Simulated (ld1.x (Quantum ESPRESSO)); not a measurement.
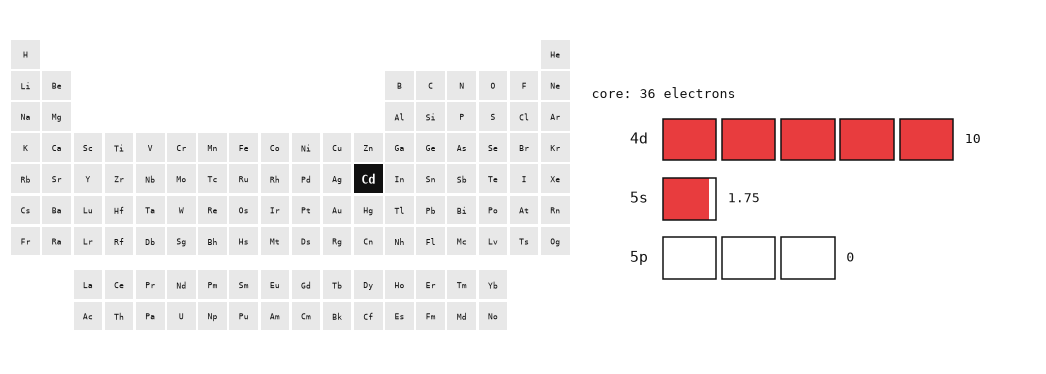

Figure 1. Left, the place of cadmium in the periodic table; right, the valence shells of the reference configuration: a box for each of the 2l + 1 orbitals, shaded by the share of the shell that is filled, with the electron count at the right.

## Run report: Cd, pseudopotential generation

Cadmium (Cd, Z = 48), core [Kr], reference valence 4d10 5s1.75 5p0 (an ion of charge +0.25), valence charge 12. Level asked for: ultrasoft potential, PW91, fully relativistic, made with ld1.x (Quantum ESPRESSO) 7.5.

Input file:
```
 &input
   title='Cd', zed=48., rel=2, dft='PW91', iswitch=3,
   config='[Kr] 4d10 5s1.75 5p0', rel_dist='average',
   nld=5, rlderiv=2.40, eminld=-3.0, emaxld=5.0, deld=0.02
 /
 &inputp
   pseudotype=3, tm=.true., lloc=-2, rcloc=2.00,
   nlcc=.true., rcore=1.35,
   which_augfun='PSQ', rmatch_augfun_nc=.true.,
   file_pseudopw='Cd.UPF', file_wfcaegen='ae.wfc', file_wfcncgen='nc.wfc', file_beta='beta', file_chi='chi', file_wfcusgen='us.wfc'
 /
6
5S  1  0   1.75   0.00  1.45  1.90  0.0
5S  1  0   0.00  -0.20  1.45  1.90  0.0
5P  2  1   0.00   0.00  1.75  2.20  0.0
5P  2  1   0.00   0.55  1.75  2.20  0.0
4D  3  2  10.00   0.00  1.60  2.15  0.0
4D  3  2   0.00   2.50  1.60  2.15  0.0
 &test
   configts(1)='4d10 5s1.75 5p0'
 /
```

Command:
```bash
ld1.x < Cd.in > Cd.out
```

Output:
```
     Program LD1 v.7.5
     --------------------------- All-electron run ----------------------------

     Cd
     dirac relativistic calculation

     atomic number is 48.00
     dft =PW91   lsd =0 sic =0 latt =0  beta=0.20 tr2=1.0E-14
     Exchange-correlation= PW91
                           (   1   4   2   2   0   0   0)
     mesh =1239 r(mesh) =  99.86297 a.u. xmin = -7.00 dx = 0.01250
     1 Ry =  13.60569312 eV, c = 137.03599908

     n l j   nl                  e(Ry)          e(Ha)          e(eV)
     Spin orbit split results
     1 0 0.5 1S 1( 2.00)     -1948.8193      -974.4096    -26515.0367
     2 0 0.5 2S 1( 2.00)      -289.3823      -144.6912     -3937.2471
     2 1 0.5 2P 1( 2.00)      -269.4301      -134.7150     -3665.7828
     2 1 1.5 2P 1( 4.00)      -255.2780      -127.6390     -3473.2345
     3 0 0.5 3S 1( 2.00)       -54.0589       -27.0294      -735.5087
     3 1 0.5 3P 1( 2.00)       -46.0620       -23.0310      -626.7056
     3 1 1.5 3P 1( 4.00)       -43.5348       -21.7674      -592.3208
     4 0 0.5 4S 1( 2.00)        -7.9367        -3.9684      -107.9850
     4 1 0.5 4P 1( 2.00)        -5.3728        -2.6864       -73.1001
     4 1 1.5 4P 1( 4.00)        -4.9436        -2.4718       -67.2616
     3 2 1.5 3D 1( 4.00)       -29.3768       -14.6884      -399.6920
     3 2 2.5 3D 1( 6.00)       -28.8633       -14.4316      -392.7048
     4 2 1.5 4D 1( 4.00)        -1.0494        -0.5247       -14.2780
     4 2 2.5 4D 1( 6.00)        -0.9980        -0.4990       -13.5785
     5 0 0.5 5S 1( 1.75)        -0.5499        -0.2750        -7.4822
     5 1 0.5 5P 1( 0.00)        -0.2061        -0.1030        -2.8036
     5 1 1.5 5P 1( 0.00)        -0.1902        -0.0951        -2.5874
     Averaged results
     1 0     1S 1( 2.00)     -1948.8193      -974.4096    -26515.0367
     2 0     2S 1( 2.00)      -289.3823      -144.6912     -3937.2471
     2 1     2P 1( 6.00)      -259.9954      -129.9977     -3537.4173
     3 0     3S 1( 2.00)       -54.0589       -27.0294      -735.5087
     3 1     3P 1( 6.00)       -44.3772       -22.1886      -603.7824
     4 0     4S 1( 2.00)        -7.9367        -3.9684      -107.9850
     4 1     4P 1( 6.00)        -5.0867        -2.5433       -69.2077
     3 2     3D 1(10.00)       -29.0687       -14.5343      -395.4997
     4 2     4D 1(10.00)        -1.0186        -0.5093       -13.8583
     5 0     5S 1( 1.75)        -0.5499        -0.2750        -7.4822
     5 1     5P 1( 0.00)        -0.1955        -0.0977        -2.6595

     final scf error:  1.9E-16 reached in  21 iterations

     Etot =  -11193.669869 Ry,   -5596.834935 Ha, -152297.637163 eV

     Ekin =   11738.122805 Ry,    5869.061402 Ha,  159705.296724 eV
     Encl =  -27149.851672 Ry,  -13574.925836 Ha, -369392.550188 eV
     Eh   =    4529.082741 Ry,    2264.541371 Ha,   61621.309904 eV
     Exc  =    -311.023743 Ry,    -155.511872 Ha,   -4231.693602 eV

     normalization and overlap integrals

     s(1S/1S) =  1.000000  <r> =   0.0304  <r2> =    0.0012  r(max) =   0.0196
     s(2S/2S) =  1.000000  <r> =   0.1313  <r2> =    0.0204  r(max) =   0.1112
     s(2P/2P) =  1.000000  <r> =   0.1112  <r2> =    0.0152  r(max) =   0.0866
     s(2P/2P) =  1.000000  <r> =   0.1164  <r2> =    0.0165  r(max) =   0.0899
     s(3S/3S) =  1.000000  <r> =   0.3581  <r2> =    0.1468  r(max) =   0.3259
     s(3P/3P) =  1.000000  <r> =   0.3494  <r2> =    0.1420  r(max) =   0.3100
     s(3P/3P) =  1.000000  <r> =   0.3604  <r2> =    0.1509  r(max) =   0.3218
     s(4S/4S) =  1.000000  <r> =   0.8789  <r2> =    0.8757  r(max) =   0.7916
     s(4P/4P) =  1.000000  <r> =   0.9390  <r2> =    1.0105  r(max) =   0.8322
     s(4P/4P) =  1.000000  <r> =   0.9701  <r2> =    1.0792  r(max) =   0.8533
     s(3D/3D) =  1.000000  <r> =   0.3327  <r2> =    0.1318  r(max) =   0.2635
     s(3D/3D) =  1.000000  <r> =   0.3362  <r2> =    0.1344  r(max) =   0.2668
     s(4D/4D) =  1.000000  <r> =   1.2739  <r2> =    1.9771  r(max) =   0.9790
     s(4D/4D) =  1.000000  <r> =   1.2943  <r2> =    2.0448  r(max) =   0.9913
     s(5S/5S) =  1.000000  <r> =   2.8199  <r2> =    9.1827  r(max) =   2.2906
     s(5P/5P) =  1.000000  <r> =   4.0002  <r2> =   18.9023  r(max) =   3.0535
     s(5P/5P) =  1.000000  <r> =   4.1788  <r2> =   20.5849  r(max) =   3.1702

     ------------------------ End of All-electron run ------------------------

     --------------------- Generating US pseudopotential ---------------------

      Generating local potential from pseudized AE potential:
      Matching radius rcloc =   2.0000
      Enforcing V''(0)=0 (lloc=-2)

      Local pseudo, rcloc= 2.021 Estimated cut-off energy=     7.99 Ry

      Computing core charge for nlcc:

       r > 1.35 : true rho core
       r < 1.35 : rho core = a sin(br)/r    a=   5.74  b=   1.98

      Integrated core pseudo-charge :   5.07

     Fully relativistic calculation: |psi|^2

     Wfc 5S LC norm =  0.99995216 SC norm =  0.00004474 missing  0.00000311

     Wfc 5P LC norm =  0.99997784 SC norm =  0.00002174 missing  0.00000042

     Wfc 5P LC norm =  0.99997995 SC norm =  0.00001594 missing  0.00000410

     Wfc 4D LC norm =  0.99975587 SC norm =  0.00024408 missing  0.00000005

     Wfc 4D LC norm =  0.99976227 SC norm =  0.00023635 missing  0.00000138
      Wfc-us  5S rcutus= 1.923  Estimated cut-off energy=    32.52 Ry
      Wfc-us  5S rcutus= 1.923  Estimated cut-off energy=    11.54 Ry
      Wfc-us  5P rcutus= 2.179  Estimated cut-off energy=    14.82 Ry
      Wfc-us  5P rcutus= 2.179  Estimated cut-off energy=    14.67 Ry
      Wfc-us  5P rcutus= 2.179  Estimated cut-off energy=    15.69 Ry
      Wfc-us  5P rcutus= 2.179  Estimated cut-off energy=    15.47 Ry
      Wfc-us  4D rcutus= 2.125  Estimated cut-off energy=    26.48 Ry
      Wfc-us  4D rcutus= 2.125  Estimated cut-off energy=    26.43 Ry
      Wfc-us  4D rcutus= 2.125  Estimated cut-off energy=    23.37 Ry
      Wfc-us  4D rcutus= 2.125  Estimated cut-off energy=    23.28 Ry

     Q pseudized with Bessel functions
     Expected ecutrho=     156.2661 due to l1=  2   l2=  2

       Warning: n=1, l=0 expected 0 nodes, found 1
       Setting wfc to zero for this iteration
       (This warning will only be printed once per wavefunction)

       Zero norm: self consistency problem; state:  3 (l=  0, j=0.5)

     ------------------- End of pseudopotential generation -------------------

     --------------------------- All-electron run ----------------------------

     Cd
     dirac relativistic calculation

     atomic number is 48.00
     dft =PW91   lsd =0 sic =0 latt =0  beta=0.20 tr2=1.0E-14
     Exchange-correlation= PW91
                           (   1   4   2   2   0   0   0)
     mesh =1239 r(mesh) =  99.86297 a.u. xmin = -7.00 dx = 0.01250
     1 Ry =  13.60569312 eV, c = 137.03599908

     n l j   nl                  e(Ry)          e(Ha)          e(eV)
     Spin orbit split results
     1 0 0.5 1S 1( 2.00)     -1948.8193      -974.4096    -26515.0367
     2 0 0.5 2S 1( 2.00)      -289.3823      -144.6912     -3937.2471
     2 1 0.5 2P 1( 2.00)      -269.4301      -134.7150     -3665.7828
     2 1 1.5 2P 1( 4.00)      -255.2780      -127.6390     -3473.2345
     3 0 0.5 3S 1( 2.00)       -54.0589       -27.0294      -735.5087
     3 1 0.5 3P 1( 2.00)       -46.0620       -23.0310      -626.7056
     3 1 1.5 3P 1( 4.00)       -43.5348       -21.7674      -592.3208
     4 0 0.5 4S 1( 2.00)        -7.9367        -3.9684      -107.9850
     4 1 0.5 4P 1( 2.00)        -5.3728        -2.6864       -73.1001
     4 1 1.5 4P 1( 4.00)        -4.9436        -2.4718       -67.2616
     3 2 1.5 3D 1( 4.00)       -29.3768       -14.6884      -399.6920
     3 2 2.5 3D 1( 6.00)       -28.8633       -14.4316      -392.7048
     4 2 1.5 4D 1( 4.00)        -1.0494        -0.5247       -14.2780
     4 2 2.5 4D 1( 6.00)        -0.9980        -0.4990       -13.5785
     5 0 0.5 5S 1( 1.75)        -0.5499        -0.2750        -7.4822
     5 1 0.5 5P 1( 0.00)        -0.2061        -0.1030        -2.8036
     5 1 1.5 5P 1( 0.00)        -0.1902        -0.0951        -2.5874
     Averaged results
     1 0     1S 1( 2.00)     -1948.8193      -974.4096    -26515.0367
     2 0     2S 1( 2.00)      -289.3823      -144.6912     -3937.2471
     2 1     2P 1( 6.00)      -259.9954      -129.9977     -3537.4173
     3 0     3S 1( 2.00)       -54.0589       -27.0294      -735.5087
     3 1     3P 1( 6.00)       -44.3772       -22.1886      -603.7824
     4 0     4S 1( 2.00)        -7.9367        -3.9684      -107.9850
     4 1     4P 1( 6.00)        -5.0867        -2.5433       -69.2077
     3 2     3D 1(10.00)       -29.0687       -14.5343      -395.4997
     4 2     4D 1(10.00)        -1.0186        -0.5093       -13.8583
     5 0     5S 1( 1.75)        -0.5499        -0.2750        -7.4822
     5 1     5P 1( 0.00)        -0.1955        -0.0977        -2.6595

     final scf error:  1.9E-16 reached in  21 iterations

     Etot =  -11193.669869 Ry,   -5596.834935 Ha, -152297.637163 eV

     Ekin =   11738.122805 Ry,    5869.061402 Ha,  159705.296724 eV
     Encl =  -27149.851672 Ry,  -13574.925836 Ha, -369392.550188 eV
     Eh   =    4529.082741 Ry,    2264.541371 Ha,   61621.309904 eV
     Exc  =    -311.023743 Ry,    -155.511872 Ha,   -4231.693602 eV

     normalization and overlap integrals

     s(1S/1S) =  1.000000  <r> =   0.0304  <r2> =    0.0012  r(max) =   0.0196
     s(2S/2S) =  1.000000  <r> =   0.1313  <r2> =    0.0204  r(max) =   0.1112
     s(2P/2P) =  1.000000  <r> =   0.1112  <r2> =    0.0152  r(max) =   0.0866
     s(2P/2P) =  1.000000  <r> =   0.1164  <r2> =    0.0165  r(max) =   0.0899
     s(3S/3S) =  1.000000  <r> =   0.3581  <r2> =    0.1468  r(max) =   0.3259
     s(3P/3P) =  1.000000  <r> =   0.3494  <r2> =    0.1420  r(max) =   0.3100
     s(3P/3P) =  1.000000  <r> =   0.3604  <r2> =    0.1509  r(max) =   0.3218
     s(4S/4S) =  1.000000  <r> =   0.8789  <r2> =    0.8757  r(max) =   0.7916
     s(4P/4P) =  1.000000  <r> =   0.9390  <r2> =    1.0105  r(max) =   0.8322
     s(4P/4P) =  1.000000  <r> =   0.9701  <r2> =    1.0792  r(max) =   0.8533
     s(3D/3D) =  1.000000  <r> =   0.3327  <r2> =    0.1318  r(max) =   0.2635
     s(3D/3D) =  1.000000  <r> =   0.3362  <r2> =    0.1344  r(max) =   0.2668
     s(4D/4D) =  1.000000  <r> =   1.2739  <r2> =    1.9771  r(max) =   0.9790
     s(4D/4D) =  1.000000  <r> =   1.2943  <r2> =    2.0448  r(max) =   0.9913
     s(5S/5S) =  1.000000  <r> =   2.8199  <r2> =    9.1827  r(max) =   2.2906
     s(5P/5P) =  1.000000  <r> =   4.0002  <r2> =   18.9023  r(max) =   3.0535
     s(5P/5P) =  1.000000  <r> =   4.1788  <r2> =   20.5849  r(max) =   3.1702

     ------------------------ End of All-electron run ------------------------

     Computing logarithmic derivative in   2.39305
       Zero norm: self consistency problem; state:  3 (l=  0, j=0.5)

       Warning: n=3, l=2 expected 0 nodes, found 1
       Setting wfc to zero for this iteration
       (This warning will only be printed once per wavefunction)

       Zero norm: self consistency problem; state:  1 (l=  2, j=1.5)
       Zero norm: self consistency problem; state:  2 (l=  2, j=2.5)
       Zero norm: self consistency problem; state:  3 (l=  0, j=0.5)
       Zero norm: self consistency problem; state:  3 (l=  0, j=0.5)

 %%%%%%%%%%%%%%%%%%%%%%%%%%%%%%%%%%%%%%%%%%%%%%%%%%%%%%%%%%%%%%%%%%%%%%%%%%%%%%
     Error in routine chargeps (1):
     negative rho
 %%%%%%%%%%%%%%%%%%%%%%%%%%%%%%%%%%%%%%%%%%%%%%%%%%%%%%%%%%%%%%%%%%%%%%%%%%%%%%

     stopping ...
```

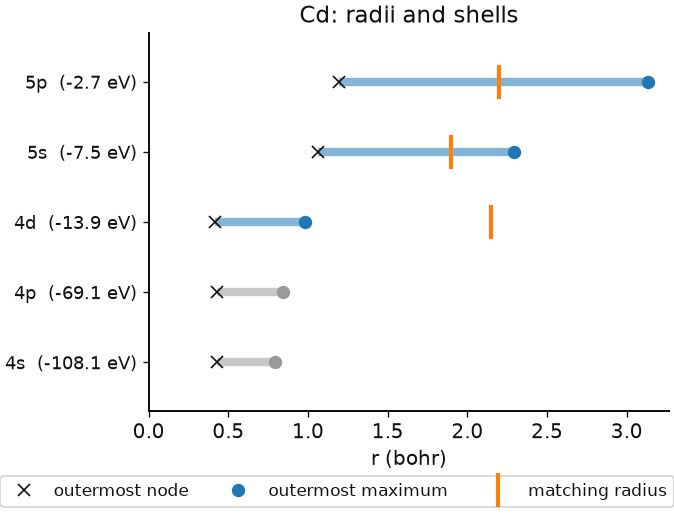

Figure 2. Outer shells of the all-electron reference atom: each bar runs from the outermost node (or the nucleus) to the outermost maximum of u(r); the tick is the radius chosen for the pseudo-wave. Shells without a tick have no pseudo-wave of their own. Levels, nodes and maxima are from ld1.x, scalar-relativistic.

- Radii against the shells: 4d: 2.15 bohr, outside the maximum; 5s: 1.90 bohr, between node and maximum; 5p: 2.20 bohr, between node and maximum.

What the run reported:

```tsv
quantity	value
outcome	ended with an error
hardware	1 CPU thread, shared host
wall time	0.73 s
```

Diagnosis:

The generator stopped with the message “chargeps: negative rho”. In words: the spherical valence density built from the smooth waves and the augmentation charge turned negative at some radius.
